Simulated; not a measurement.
# Pulling apart: H, between Co atomic chains, part 2 of 5

Aim: conductance and force as the electrodes are drawn apart.

DFT PBE, plane waves, PAW; relaxation of a junction, electrodes held but for their tips (the session's first sound run).

So far. Step 2 (Relaxation of the scattering region, displacement 0 Å): The largest force component on a free atom ends at 0.001 eV/Å, under the limit of 0.07. The apex atoms end 3.20 Å apart, and their nearest bridge atoms lie at 1.60 Å (Co–H) and 1.60 Å (Co–H).

### 3. Transmission between the leads, displacement 0 Å

This step: DFT PBE, plane waves, PAW; transmission of a junction between electrodes.

The cell is now read as a scatterer between two semi-infinite leads, named by two sites one period apart. The scattering states in its self-consistent potential are matched to the leads' states at each energy. One point across is taken, as for a wire in vacuum.

Input file input.yaml:

```yaml
crystal:
  lattice:
    - [7.0, 0.0, 0.0]
    - [0.0, 7.0, 0.0]
    - [0.0, 0.0, 26.79]
  atoms:
    - { symbol: Co, position: [0.5, 0.5, 0.0], spin: 2.0 }
    - { symbol: Co, position: [0.5, 0.5, 0.080253826], spin: 2.0 }
    - { symbol: Co, position: [0.5, 0.5, 0.160507652], spin: 2.0 }
    - { symbol: Co, position: [0.5, 0.5, 0.240761478], spin: 2.0 }
    - { symbol: Co, position: [0.5, 0.5, 0.322230552], spin: 2.06 }
    - { symbol: Co, position: [0.5, 0.5, 0.4001969972], spin: 1.69 }
    - { symbol: H, position: [0.5, 0.5, 0.459873087] }
    - { symbol: Co, position: [0.5, 0.5, 0.5195491768], spin: 1.69 }
    - { symbol: Co, position: [0.5, 0.5, 0.597515622], spin: 2.06 }
    - { symbol: Co, position: [0.5, 0.5, 0.678984696], spin: 2.0 }
    - { symbol: Co, position: [0.5, 0.5, 0.759238522], spin: 2.0 }
    - { symbol: Co, position: [0.5, 0.5, 0.839492348], spin: 2.0 }
    - { symbol: Co, position: [0.5, 0.5, 0.919746174], spin: 2.0 }
magnetization:
  spin_polarized: true
kpoints:
  mp_grid: { grid: [1, 1, 4] }
scf:
  occupations: { method: fermi_dirac, width: 0.05 }
hamiltonian:
  xc: pbe
output:
  transmission:
    leads: [[12, 0]]
    e_range: [-0.5, 0.5]
    de: 0.05
    kmesh: [1, 1]
    reduced_basis: true
  write_potential: true
  write_density: true
  volumetric_format: npy
basis:
  ecutwfc: "340 eV"
```

Run with:

```
$ dft run input.yaml --threads 8 --pin off --max-ram 16384MiB --backend cpu --events-out ev --progress --plain --runs-dir out
```

Numbers of over 12 decimals in the logs are rounded to 6 here.

Log:

```text
[...]
Crystal: 13 atoms, lattice volume = 1312.710 Å³
Basis set: ecut = 340 eV, 18725 PW (Γ)
Bands: 138, of which v1, the nominal top of the filled ones, is band 103 counted from 1 (102 counted from 0)
Symmetry: 16 space group operations
[...]
k-points: 3 of 4
[...]
Starting moments: Σ|m| = 23.5 μB on 12 of 13 sites
[...]
SCF iter   1: F=—  HF=-61479.148387 eV  |F-HF|=—  |Δ(HF+E_count)|=         —  Δρ=3.87e-2 (↑3.87e-2 ↓1.50e-2)  dr2=1.81e1  dr2_m=6.76e0  M=28.031 μB ∫|m|=28.250 μB  β_m=0.30  ethr=3.10e-3  ⟨swp⟩=8.2  Hψ=3613  notcnv=0  defer=6
[...]
SCF iter  32: F=-61492.012566 eV  HF=-61492.012566 eV  |F-HF|=1.50e-8  |Δ(HF+E_count)|=   4.54e-8  Δρ=8.71e-7 (↑5.71e-7 ↓8.71e-7)  dr2=1.50e-8  dr2_m=1.41e-9  M=26.665 μB ∫|m|=27.235 μB  ethr=4.19e-11  ⟨swp⟩=12.3  Hψ=3336  notcnv=0
SCF 1 converged in 32 iterations: F = -61492.012566 eV  dr2 = 1.50e-8
[...]
transmission: 62 of 372 steps passed
transmission: 93 of 372 steps passed
[...]
transmission: 372 of 372 steps passed
Symmetry: 8 space group operations
[...]
SCF iter  12: F=-61492.074820 eV  HF=-61492.074820 eV  |F-HF|=3.82e-9  |Δ(HF+E_count)|=  2.18e-11  Δρ=4.05e-7 (↑4.05e-7 ↓4.03e-7)  dr2=4.36e-9  dr2_m=7.34e-10  M=26.653 μB ∫|m|=27.236 μB  ethr=2.12e-12  ⟨swp⟩=1.0  Hψ=2596  notcnv=0
SCF 2 converged in 12 iterations: F = -61492.074820 eV  dr2 = 4.36e-9
[...]
SCF iter   2: F=-61492.074820 eV  HF=-61492.074820 eV  |F-HF|=4.80e-9  |Δ(HF+E_count)|=  4.15e-10  Δρ=6.10e-7 (↑1.72e-7 ↓6.10e-7)  dr2=6.04e-9  dr2_m=1.41e-9  M=26.653 μB ∫|m|=27.236 μB  ethr=2.13e-12  ⟨swp⟩=8.2  Hψ=2403  notcnv=0
SCF 3 converged in 2 iterations: F = -61492.074820 eV  dr2 = 6.04e-9
transmission: 62 of 372 steps passed
transmission: 93 of 372 steps passed
[...]
transmission: 372 of 372 steps passed
Symmetry: 4 space group operations
k-points: 3 of 4 (time reversal used)
[...]
SCF iter   4: F=—  HF=-61492.073112 eV  |F-HF|=—  |Δ(HF+E_count)|=   2.50e-3  Δρ=4.24e-4 (↑4.96e-5 ↓4.24e-4)  dr2=3.81e-3  dr2_m=4.48e-4  M=26.656 μB ∫|m|=27.240 μB  ethr=4.88e-7  ⟨swp⟩=1.0  Hψ=2164  notcnv=0
an SCF along what the orbitals of the run's state read of its open shells (or to have them read: on a GPU, or by another smearing), with 12 of the crystal's symmetry operations given up, reached no lower state that the run goes on to. This is no proof of a minimum
[...]
SCF iter   4: F=—  HF=-61492.074034 eV  |F-HF|=—  |Δ(HF+E_count)|=   7.46e-3  Δρ=1.84e-4 (↑4.81e-5 ↓1.84e-4)  dr2=8.67e-4  dr2_m=8.40e-5  M=26.655 μB ∫|m|=27.227 μB  ethr=4.88e-7  ⟨swp⟩=1.0  Hψ=2293  notcnv=0
[...]
WARN: The output density's exchange-correlation potential varies sharply where the density is thin. Do not read a vacuum level from v_tot or v_xc, or from such a field of the output density. On a cell that repeats whose density bears no net charge and no dipole along the vacuum's axis use v_es (v_loc + v_h of the components); under efield.dipole_correction with no amplitude use v_es + v_field, which holds any externa [...]
at 11 of the mixer's solves, all of them in the SCFs whose states led to this one, it left a direction of its history that read negative out of its fit and stepped the other way along it
SCF converged after 2 iterations
Stability not told: the SCF's own minimisation came to no verdict on its close; the lowest value that the minimisation read is 2.8e-2 (residual 5.6e-2): no lower mode is shown, and none is ruled out
Magnetization: 26.6528 μB (115.8264 up, 89.1736 down)
Absolute magnetization: 27.2368 μB (∫|ρ↑−ρ↓|, with the PAW one-centre terms)
[...]
Per-site moments (μB) at R_I (Å): [(2.025254, 0.886875), (2.042521, 0.886875), (2.033868, 0.886875), (2.000537, 0.886875), (2.070837, 0.861597), (1.705685, 0.659473), (-0.00889698, 0.659473), (1.705685, 0.659473), (2.070837, 0.861597), (2.000537, 0.886875), (2.033868, 0.886875), (2.042521, 0.886875), (2.025254, 0.886875)]
Free energy (F): -61492.074820 eV
[...]
Internal energy: -61491.975171 eV  (E = F + TS)
E sigma→0 (E₀):  -61492.024996 eV
Entropy (-TS):   -0.099648 eV (-7.665 meV/atom)
Fermi energy:    -2.133818 eV
[...]
--- Band table (eV; the first three rows and the last of 6) ---
  k-point 0 ↑: bands = [... 99 lower, -3.7254, -3.7214, -3.7073, -3.7008, -3.6676, -3.3845, -3.3845, -3.3500, ... 31 higher]
  k-point 1 ↑: bands = [... 99 lower, -3.7257, -3.7215, -3.7068, -3.7010, -3.6362, -3.4410, -3.4156, -3.4156, ... 31 higher]
  k-point 2 ↑: bands = [... 99 lower, -3.7010, -3.6841, -3.6841, -3.6449, -3.6086, -3.5624, -3.4491, -3.4491, ... 31 higher]
  k-point 2 ↓: bands = [... 99 lower, -1.5229, -1.5213, -1.5012, -1.4799, -1.4738, -1.4578, -1.4180, -1.4082, ... 31 higher]
--- Transmission ---
  basis      : 349 plane waves across, 31 finite elements along
  points     : 1, standing for a mesh of 1 x 1
  energies   : 21 from -0.500000 to 0.500000 eV about the Fermi level, 0.050000 eV apart; the leads are filled to 0.000000 eV, and channels, transmission and decay are at 0.000000 eV
  crystal 0  : Co1, at the sites [12, 0], period 2.1500 Å, over 17.20 Å; its Hamiltonian steps by up to 41.5 meV: too much for a lead, lay more layers or, if its atoms are ordered, name the step of that order
    offset         : up to 0.0000 Å between an atom of the period and one for which it stands
    channels       : 1.000000e0 up, 4.000000e0 down
    conductance    : none, the energies end too early or step too widely for 300 K: set another output.transmission.e_range or a lower de, or, where they end at an eighth of basis.ecutwfc, a higher one
  junction   : crystal 0 to crystal 0, -0.38 to 24.26 Å
    transmission   : 5.164303e-1 up, 8.897818e-1 down
    error estimate : 3.657726e-5 up, 5.457328e-5 down from the reduction of the transverse basis, at the most 2.498541e-4 at 0.500000 eV
[...]
```

Wall time 4.7 min (8 threads of Arm Neoverse V2, shared host); peak memory 4.1 GiB; 35 min of CPU time.

Reading the cycles: dr2 is the Hartree energy of the density residual (eV), the measure of convergence; HF is the Harris–Foulkes estimate of the energy, which meets the free energy F at convergence.

Numbers from this step:

* energy at zero smearing: -61492.0250 eV
* total moment: 26.65 μB
* absolute moment: 27.24 μB
* transmission at the energy nearest the Fermi level, spin up: 0.5164
* transmission at the energy nearest the Fermi level, spin down: 0.8898
* channels at the energy nearest the Fermi level, spin up: 1
* channels at the energy nearest the Fermi level, spin down: 4
* step of the lead's Hamiltonian: 41.5 meV

Transmission against energy, zero at the Fermi level:

| energy (eV) | spin up | spin down |
| --- | --- | --- |
| -0.500 | 0.568 | 0.669 |
| -0.450 | 0.563 | 0.691 |
| -0.400 | 0.558 | 0.714 |
| -0.350 | 0.552 | 0.738 |
| -0.300 | 0.547 | 0.761 |
| -0.250 | 0.541 | 0.784 |
| -0.200 | 0.536 | 0.805 |
| -0.150 | 0.531 | 0.825 |
| -0.100 | 0.526 | 0.846 |
| -0.050 | 0.521 | 0.867 |
| 0.000 | 0.516 | 0.890 |
| 0.050 | 0.512 | 0.917 |
| 0.100 | 0.509 | 0.949 |
| 0.150 | 0.506 | 0.987 |
| 0.200 | 0.503 | 1.03 |
| 0.250 | 0.501 | 1.09 |
| 0.300 | 0.499 | 1.15 |
| 0.350 | 0.498 | 1.22 |
| 0.400 | 0.497 | 1.28 |
| 0.450 | 0.497 | 1.35 |
| 0.500 | 0.496 | 1.39 |

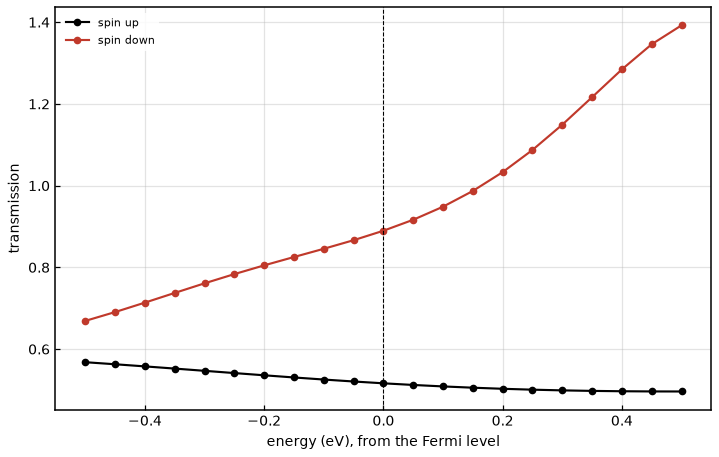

Transmission against energy.

Open channels of the lead against energy, zero at the Fermi level:

| energy (eV) | spin up | spin down |
| --- | --- | --- |
| -0.500 | 1 | 5 |
| -0.450 | 1 | 5 |
| -0.400 | 1 | 5 |
| -0.350 | 1 | 5 |
| -0.300 | 1 | 5 |
| -0.250 | 1 | 5 |
| -0.200 | 1 | 5 |
| -0.150 | 1 | 5 |
| -0.100 | 1 | 5 |
| -0.050 | 1 | 5 |
| 0.000 | 1 | 4 |
| 0.050 | 1 | 4 |
| 0.100 | 1 | 4 |
| 0.150 | 1 | 4 |
| 0.200 | 1 | 5 |
| 0.250 | 1 | 5 |
| 0.300 | 1 | 5 |
| 0.350 | 1 | 5 |
| 0.400 | 1 | 5 |
| 0.450 | 1 | 5 |
| 0.500 | 1 | 5 |

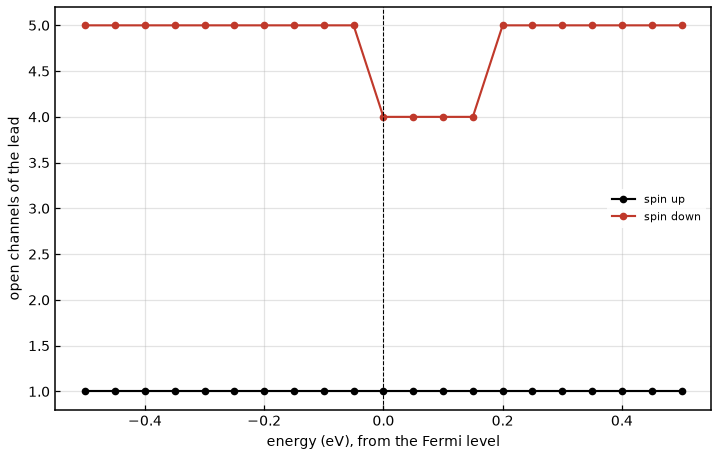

Open channels of the lead, plotted against energy.

Site moment by atom:

| atom | site moment (μB) |
| --- | --- |
| Co1 | 2.03 |
| Co2 | 2.04 |
| Co3 | 2.03 |
| Co4 | 2.00 |
| Co5 | 2.07 |
| Co6 | 1.71 |
| H7 | -0.01 |
| Co8 | 1.71 |
| Co9 | 2.07 |
| Co10 | 2.00 |
| Co11 | 2.03 |
| Co12 | 2.04 |
| Co13 | 2.03 |

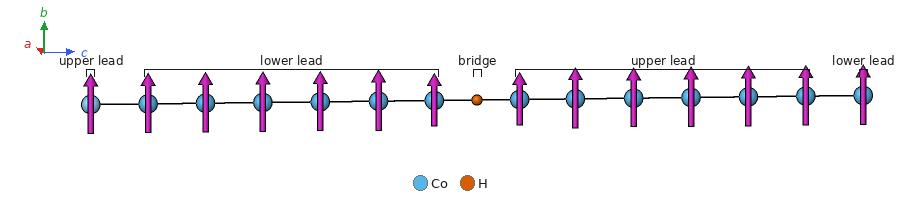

Site moment as arrows, the longest 2.07 μB. Up and down stand for the sign. Arrows give size and sign along the axis of quantisation, drawn up and down the page. Some periodic images of atoms are drawn too.

The transmission at the computed energy nearest the Fermi level is 0.516 and 0.890 for spin up and down, with 1 spin-up and 4 spin-down channels open in the lead. The lead's Hamiltonian steps by 41.5 meV, which the program calls too much for a lead.

### 4. Relaxation of the scattering region, displacement 0.3 Å

This step: DFT PBE, plane waves, PAW; relaxation of a junction, electrodes held but for their tips.

The electrodes are moved to a displacement of 0.3 Å, starting from the last relaxed geometry, with the added length put in thirds behind each tip atom and into one gap between the tips; the free atoms then relax.

The cell differs from the one that the last finished run ended in (c 26.790 → 27.090 Å).

Input file input.yaml:

```yaml
crystal:
  lattice:
    - [7.0, 0.0, 0.0]
    - [0.0, 7.0, 0.0]
    - [0.0, 0.0, 27.09]
  atoms:
    - { symbol: Co, position: [0.5, 0.5, 0.0], spin: 2.01 }
    - { symbol: Co, position: [0.5, 0.5, 0.079365079], spin: 2.03 }
    - { symbol: Co, position: [0.5, 0.5, 0.158730159], spin: 2.02 }
    - { symbol: Co, position: [0.5, 0.5, 0.238095238], spin: 1.99 }
    - { symbol: Co, position: [0.5, 0.5, 0.318662107], spin: 2.06 }
    - { symbol: Co, position: [0.5, 0.5, 0.399456536], spin: 1.69 }
    - { symbol: H, position: [0.5, 0.5, 0.458471761] }
    - { symbol: Co, position: [0.5, 0.5, 0.521178385], spin: 1.69 }
    - { symbol: Co, position: [0.5, 0.5, 0.601972813], spin: 2.06 }
    - { symbol: Co, position: [0.5, 0.5, 0.682539683], spin: 1.99 }
    - { symbol: Co, position: [0.5, 0.5, 0.761904762], spin: 2.02 }
    - { symbol: Co, position: [0.5, 0.5, 0.841269841], spin: 2.03 }
    - { symbol: Co, position: [0.5, 0.5, 0.920634921], spin: 2.01 }
magnetization:
  spin_polarized: true
kpoints:
  mp_grid: { grid: [1, 1, 1] }
scf:
  occupations: { method: fermi_dirac, width: 0.1 }
hamiltonian:
  xc: pbe
relax:
  constraints: [{ sites: [0, 1, 2, 3, 9, 10, 11, 12] }]
  f_tol: 0.07
  max_steps: 30
basis:
  ecutwfc: "340 eV"
```

Log:

```text
[...]
Crystal: 13 atoms, lattice volume = 1327.410 Å³
Basis set: ecut = 340 eV, 18965 PW (Γ), exchange–correlation on 90×90×360 points (8 copies of the dense FFT grid, shifted against one another)
Bands: 138, of which v1, the nominal top of the filled ones, is band 103 counted from 1 (102 counted from 0)
Symmetry: 8 space group operations
[...]
- { symbol: Co, position: [0.500000, 0.500000, 0.399803] }
    - { symbol: H, position: [0.500000, 0.500000, 0.460449] }
    - { symbol: Co, position: [0.500000, 0.500000, 0.521106] }
    - { symbol: Co, position: [0.500000, 0.500000, 0.599088] }
    - { symbol: Co, position: [0.500000, 0.500000, 0.682539683] }
    - { symbol: Co, position: [0.500000, 0.500000, 0.761904762] }
    - { symbol: Co, position: [0.500000, 0.500000, 0.841269841] }
    - { symbol: Co, position: [0.500000, 0.500000, 0.920634921] }
[key lines of the parts left out:]
SCF converged after 9 iterations
Magnetization: 26.6059 μB (115.8029 up, 89.1971 down)
Free energy (F): -61492.040736 eV
Fermi energy:    -2.065663 eV
```

It took 12 s on 8 threads; peak memory 1.2 GiB.

Relaxation path:

| step | energy less that of the first step (eV) | largest force component (eV/Å) |
| --- | --- | --- |
| 1 | 0.0000 | 0.7007 |
| 2 | -0.0326 | 0.5322 |
| 3 | -0.0669 | 0.1503 |
| 4 | -0.0681 | 0.0389 |

Forces are held to the 8 operations that the run works with; a distortion that breaks them can't arise in this run.

The atoms that moved most (Å):

| atom | dx | dy | dz | length |
| --- | --- | --- | --- | --- |
| Co5 | 0.000 | 0.000 | 0.079 | 0.079 |
| Co9 | 0.000 | 0.000 | -0.078 | 0.078 |
| H7 | 0.000 | 0.000 | 0.054 | 0.054 |
| Co6 | 0.000 | 0.000 | 0.009 | 0.009 |

By hand: the energy changes by -0.0525 eV over 0.30 Å, a mean force of -0.175 eV/Å × 1.602 = -0.28 nN, on the relaxations' thin mesh.

The largest force component on a free atom ends at 0.039 eV/Å, under the limit of 0.07. The apex atoms end 3.29 Å apart, and their nearest bridge atoms lie at 1.64 Å (Co–H) and 1.64 Å (Co–H).

[end of part 2 of 5]

[Logs are printed without paths, hosts, clocks, repeated set-up lines and the standing remarks that a program may print on its own settings, such as how far it seeks lower states.]

[Hosts, paths, dates, database ids (printed as entryN), source tags and the programs' standing remarks are cut or masked in the printed files.]
